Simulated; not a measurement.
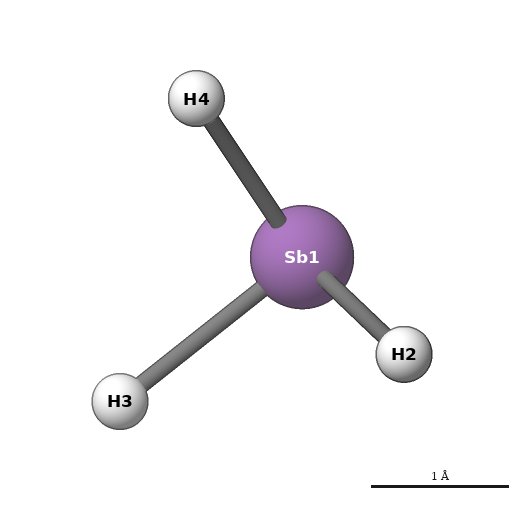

The geometry was computed by an optimisation with PBE0-D4/def2-TZVP. No frequency run is at hand to confirm it as a minimum.

Estimate the angles H2–Sb1–H3.

```json
{"angle": "H2–Sb1–H3", "degrees": "91.4"}
```

Timing: the PBE0-D4/def2-TZVP relaxation behind this (4 atoms in its input) took 2.6 s of wall time on 2 threads of Arm Neoverse V1. The host was shared, and the program was a development build.
